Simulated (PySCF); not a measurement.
# H2N2Th (Th(NH)2): the cost of one run

Method: B3LYP, Th Stuttgart RSC 1997 with ECP60, N def2-SVP, H def2-SVP; scalar-relativistic core potentials, no spin–orbit coupling; program: PySCF 2.14.0.

3 further runs of the same task are left out: 2 for a known fault of the program, 1 that didn't finish.

**1. Starting geometry**

5 atoms, charge 0, spin multiplicity 1.

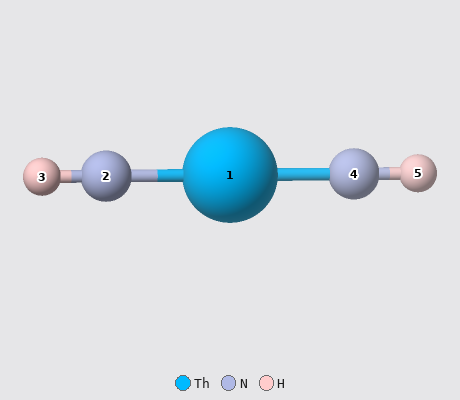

Start geometry, drawn with thorium blue, nitrogen light blue, hydrogen pink; atoms are numbered from 1 in the order of the file.

As a file:

```xyz
5
H2N2Th
Th    0.00000    0.00000    0.00000
N     0.00000    0.00000    1.97030
H     0.00000    0.00000    2.99030
N     0.00000    0.00000   -1.97030
H     0.00000    0.00000   -2.99030
```

Formal oxidation states: Th +4.

**2. SCF at the start, singlet**

run.py (the lines that set the calculation)

```python
mol = gto.M(atom='''
Th     0.00000     0.00000     0.00000
N      0.00000     0.00000     1.97030
H      0.00000     0.00000     2.99030
N      0.00000     0.00000    -1.97030
H      0.00000     0.00000    -2.99030''',
    basis={'Th': 'Stuttgart RSC 1997', 'N': 'def2-SVP', 'H': 'def2-SVP'},
    ecp={'Th': 'Stuttgart RSC 1997'},
    charge=0, spin=0)
mf = dft.RKS(mol, xc='B3LYP')
mf.grids.atom_grid = (50, 194)  # f atoms: unpruned, at least (60, 302)
mf = mf.density_fit()  # fitting sets: Th AutoAux, N def2-universal-JKFIT, H def2-universal-JKFIT
mf.conv_tol = 1e-08; mf.max_cycle = 55
mf.kernel(dm0)  # dm0: free metal ions and neutral atoms
```

Started as:

```sh
> OMP_NUM_THREADS=2 python run.py
```

Q: Estimate wall time and peak memory on 2 threads of Arm Neoverse V1, shared host.

About 9 s, with a peak of 0.54 GiB.
